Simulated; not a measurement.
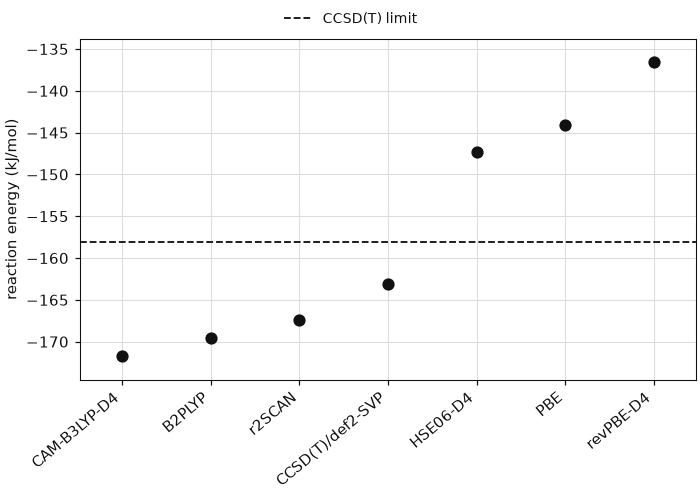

Electronic reaction energy of CH₇GaO₂Si (CO[SiH](O)[GaH2]) + HF (F) → CH₅FO₂Si (CO[SiH](O)F) + GaH₃ ([GaH3]) (SMILES in brackets) at several levels (functionals in def2-TZVPP unless a basis is named), isolated molecules at PBE0-D4 triple-zeta geometries, minima by their frequencies, no zero-point or thermal terms. The line is frozen-core CCSD(T) at the basis limit (MP2 extrapolated from triple and quadruple zeta, plus CCSD(T) less MP2 in a smaller set). B2PLYP holds a correlation term that converges slowly with the basis, so part of the distance to the limit is basis error. No dispersion term is added to B2PLYP, r2SCAN and PBE. The distance of CCSD(T)/def2-SVP to the limit includes basis error.

> What do zero-point energy and temperature add?

Zero-point change −3.0 kJ/mol; at 298.15 K and 1 bar the CCSD(T) limit plus thermal terms gives an enthalpy of reaction of −164.4 and a free energy of −162.7 kJ/mol (harmonic PBE0-D4 modes, ideal gas).

> Which level comes closest to the line (CCSD(T) limit), and which misses most?

Closest CCSD(T)/def2-SVP (−163.1 kJ/mol), against −158.1 kJ/mol; farthest revPBE-D4 (−136.6 kJ/mol).

Known limits of this run: no scalar relativity up to krypton; outer-core shells are correlated without core-valence functions, which makes the correlated values less sure; one conformer of each flexible molecule.
